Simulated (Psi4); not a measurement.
# BH2SeF (SMILES FB[SeH]) at BHLYP/aug-cc-pVDZ

What is the vertical ionisation energy of BH2SeF at BHLYP/aug-cc-pVDZ? 

The results are computed with Psi4 1.11.

3 further runs of the same task are left out: 3 set aside as unsound or not needed.

**1. The system as given**

BH2SeF has 5 atoms, charge 0, and is taken as a singlet. SMILES: `FB[SeH]`. The shape is that of a PBE0-D4/def2-TZVP optimisation. This is one conformer, not always the lowest.

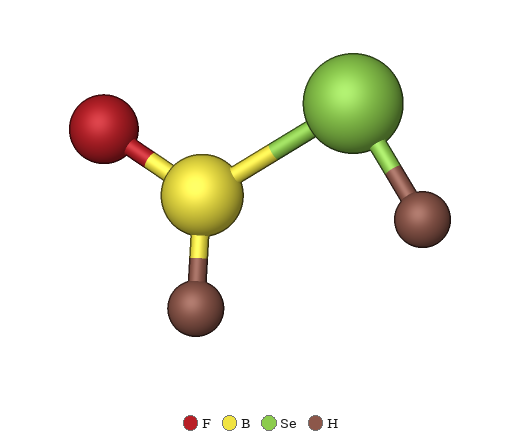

The structure, seen from a chosen angle (fluorine red, boron yellow, selenium green, hydrogen brown).

**2. Energy and gradient at BHLYP/aug-cc-pVDZ**

job.py

```python
import psi4

psi4.set_memory('1600 MB')
psi4.set_num_threads(1)
psi4.set_output_file('run.log', False)

molecule = psi4.geometry("""
0 1
F     -0.54027270    -3.07496235     1.55770124
B     -0.52439900    -1.00571224     0.16440617
Se     2.08285613     1.47398638     0.80540127
H     -2.09173785    -0.71677312    -1.43146754
H      1.16785075     3.18418852    -1.17427581
units bohr
symmetry c1
no_reorient
no_com
""")

options = {'basis': 'aug-cc-pVDZ', 'puream': True, 'e_convergence': 1e-09, 'd_convergence': 1e-08, 'scf_type': 'pk', 'dft_radial_points': 99, 'dft_spherical_points': 590}
psi4.set_options(options)

e, wfn = psi4.gradient("BHHLYP", molecule=molecule, return_wfn=True)
psi4.oeprop(wfn, "WIBERG_LOWDIN_INDICES", "MAYER_INDICES", "LOWDIN_CHARGES")
print('gradient / Eh bohr^-1')
print(e.np.round(6))
print(f'energy = {wfn.energy():.10f} Eh')
for k, v in sorted(psi4.core.scalar_variables().items()):
    print(f'{k:45s} {v:18.10f}')
```

The run is started by

```console
$ python job.py
```

run.log:

```text
[...]
  Running in c1 symmetry.
[...]
  Nuclear repulsion =  147.962724050100149
[...]
  Multiplicity = 1
[...]
  Nalpha       = 25
  Nbeta        = 25
[...]
    Number of basis functions: 100
[...]
   @RKS iter   1: -2527.08834041434602   -2.66806e+00   9.83877e-03 ADIIS/DIIS
[...]
   @RKS iter  11: -2527.44089216747079   -2.72848e-11   8.28807e-09 DIIS
[...]
    Orbital Energies [Eh]
    ---------------------
    Doubly Occupied:
       1A   -456.597560     2A    -59.101338     3A    -52.983222
       4A    -52.982126     5A    -52.981632     6A    -25.348704
       7A     -8.267030     8A     -7.185706     9A     -6.131916
      10A     -6.127453    11A     -6.124080    12A     -2.343159
      13A     -2.341490    14A     -2.338041    15A     -2.334089
      16A     -2.334054    17A     -1.397092    18A     -0.823622
      19A     -0.665375    20A     -0.585503    21A     -0.564109
      22A     -0.512956    23A     -0.455732    24A     -0.372728
      25A     -0.321548
[...]
  @RKS Final Energy: -2527.44089216747079
   => Energetics <=
    Nuclear Repulsion Energy =            147.9627240501001495
    One-Electron Energy =               -3811.3302670572716124
    Two-Electron Energy =                1188.2555208403787219
    DFT Exchange-Correlation Energy =     -52.3288700006779166
    Empirical Dispersion Energy =           0.0000000000000000
    VV10 Nonlocal Energy =                  0.0000000000000000
    Total Energy =                      -2527.4408921674707926
[...]
 Multipole Moments:
 ------------------------------------------------------------------------------------
     Multipole            Electronic (a.u.)      Nuclear  (a.u.)        Total (a.u.)
 ------------------------------------------------------------------------------------
 L = 1.  Multiply by 2.5417464519 to convert [e a0] to [Debye]
 Dipole X            :        -62.5157885           62.4087720           -0.1070165
 Dipole Y            :        -19.4896702           19.8797300            0.3900597
 Dipole Z            :        -39.9800596           39.6192418           -0.3608177
 Magnitude           :                                                    0.5420227
[...]
  -Total Gradient:
     Atom            X                  Y                   Z
    ------   -----------------  -----------------  -----------------
       1       -0.000262007810     0.007869037971    -0.005585572086
       2        0.002042724720    -0.008097422635     0.007333902997
       3        0.000646172958    -0.000860679457     0.001159064976
       4       -0.001294573458     0.000744290178    -0.001664467469
       5       -0.001126384057     0.000351557127    -0.001242252175
[...]
```

The script printed:

```text
Memory set to   1.490 GiB by Python driver.
  Threads set to 1 by Python driver.
gradient / Eh bohr^-1
[[-0.000262  0.007869 -0.005586]
 [ 0.002043 -0.008097  0.007334]
 [ 0.000646 -0.000861  0.001159]
 [-0.001295  0.000744 -0.001664]
 [-0.001126  0.000352 -0.001242]]
energy = -2527.4408921675 Eh
CURRENT ENERGY                                  -2527.4408921675
CURRENT REFERENCE ENERGY                        -2527.4408921675
DD SOLVATION ENERGY                                 0.0000000000
DFT FUNCTIONAL TOTAL ENERGY                     -2527.4408921675
DFT TOTAL ENERGY                                -2527.4408921675
DFT VV10 ENERGY                                     0.0000000000
DFT XC ENERGY                                     -52.3288700007
GRID ELECTRONS ALPHA                               24.9999999657
GRID ELECTRONS BETA                                24.9999999657
GRID ELECTRONS TOTAL                               49.9999999313
NUCLEAR REPULSION ENERGY                          147.9627240501
ONE-ELECTRON ENERGY                             -3811.3302670573
PCM POLARIZATION ENERGY                             0.0000000000
PE ENERGY                                           0.0000000000
SCF ITERATION ENERGY                            -2527.4408921675
SCF ITERATIONS                                     11.0000000000
SCF TOTAL ENERGY                                -2527.4408921675
TWO-ELECTRON ENERGY                              1188.2555208404
XC GRID RADIAL POINTS                              99.0000000000
XC GRID SPHERICAL POINTS                          590.0000000000
XC GRID TOTAL POINTS                           283513.0000000000
```

Wall time 49 s (1 thread of Intel Xeon 6975P-C (Granite Rapids), shared host); peak memory 0.99 GiB.

**3. The doublet cation, same level**

input.in

```
memory 1600 mb

molecule system {
  1 2
  F     -0.285900    -1.627200     0.824300
  B     -0.277500    -0.532200     0.087000
  Se     1.102200     0.780000     0.426200
  H     -1.106900    -0.379300    -0.757500
  H      0.618000     1.685000    -0.621400
  units angstrom
  symmetry c1
}

set globals {
  reference            uks
  puream               true
  e_convergence        1e-09
  d_convergence        1e-08
  scf_type             pk
  dft_radial_points    99
  dft_spherical_points 590
  maxiter              200
}

result, w = gradient('bhhlyp/aug-cc-pVDZ', return_wfn=True)
oeprop(w, 'LOWDIN_CHARGES', 'WIBERG_LOWDIN_INDICES', 'DIPOLE')
print_variables()
```

The run is started by

```console
$ psi4 -i input.in -o input.out -n 1
```

input.out:

```text
[...]
  Running in c1 symmetry.
[...]
  Nuclear repulsion =  147.962723906407064
[...]
  Multiplicity = 2
[...]
  Nalpha       = 25
  Nbeta        = 24
[...]
    Number of basis functions: 100
[...]
   @UKS iter   1: -2526.85213309594565   -2.43185e+00   8.57033e-03 DIIS/ADIIS
[...]
   @UKS iter  13: -2527.06871664528990   -5.91172e-12   4.09192e-09 DIIS
[...]
   @S^2 Observed:                7.539485972E-01
[...]
    Orbital Energies [Eh]
    ---------------------
    Alpha Occupied:
       1A   -456.930836     2A    -59.432725     3A    -53.317557
       4A    -53.313315     5A    -53.312224     6A    -25.568109
       7A     -8.599653     8A     -7.428874     9A     -6.468841
      10A     -6.458492    11A     -6.454216    12A     -2.675794
      13A     -2.674074    14A     -2.670301    15A     -2.665497
      16A     -2.663909    17A     -1.611063    18A     -1.145573
      19A     -0.883015    20A     -0.806272    21A     -0.776875
      22A     -0.762259    23A     -0.729105    24A     -0.656294
      25A     -0.629910
    Alpha Virtual:
[...]
  @UKS Final Energy: -2527.06871664528990
   => Energetics <=
    Nuclear Repulsion Energy =            147.9627239064070636
    One-Electron Energy =               -3796.6743354661075500
    Two-Electron Energy =                1173.8137273421557438
    DFT Exchange-Correlation Energy =     -52.1708324277453528
    Empirical Dispersion Energy =           0.0000000000000000
    VV10 Nonlocal Energy =                  0.0000000000000000
    Total Energy =                      -2527.0687166452898964
[...]
  -Total Gradient:
     Atom            X                  Y                   Z
    ------   -----------------  -----------------  -----------------
       1       -0.009073061101    -0.022769923628     0.007386501531
       2        0.049230218370     0.056003619727     0.005859941106
       3       -0.034420222444    -0.025305475359    -0.013515487123
       4       -0.006121903947    -0.003780275437    -0.002894499471
       5        0.000391082749    -0.004141105075     0.003164343573
[...]
 Multipole Moments:
 ------------------------------------------------------------------------------------
     Multipole            Electronic (a.u.)      Nuclear  (a.u.)        Total (a.u.)
 ------------------------------------------------------------------------------------
 L = 1.  Multiply by 2.5417464519 to convert [e a0] to [Debye]
 Dipole X            :          4.2672015           -4.3618521           -0.0946506
 Dipole Y            :          3.7004076           -2.8070104            0.8933972
 Dipole Z            :          1.2925111           -1.9845942           -0.6920831
 Magnitude           :                                                    1.1340619
[...]
```

It took 51 s on 1 thread of Intel Xeon 6975P-C (Granite Rapids), shared host; peak memory 0.99 GiB.

**4. Summary of results**

At BHLYP/aug-cc-pVDZ:

| quantity | value |
| --- | --- |
| singlet BH2SeF: total energy | -2527.44089 Eh |
| singlet BH2SeF: dipole moment | 1.38 D |
| singlet BH2SeF: HOMO energy | -8.75 eV |
| singlet BH2SeF: LUMO energy | 0.02 eV |
| singlet BH2SeF: HOMO–LUMO gap | 8.77 eV |
| singlet BH2SeF: largest force on an atom | 0.572 eV/Å |
| doublet cation: total energy | -2527.06872 Eh |
| doublet cation: HOMO energy (highest over α and β) | -16.97 eV |
| doublet cation: LUMO energy (lowest over α and β) | -11.58 eV |
| doublet cation: ⟨S²⟩ | 0.754 |
| doublet cation: largest force on an atom | 3.846 eV/Å |
| vertical ionisation energy (to the doublet cation) | 10.127 eV |

Removing an electron at fixed nuclei costs 10.13 eV (977 kJ/mol). The largest force (singlet BH2SeF) is 0.57 eV/Å: the shape isn't a stationary point for this species at this level. The negative HOMO energy of the first species, 8.75 eV, lies 1.38 eV below that difference.
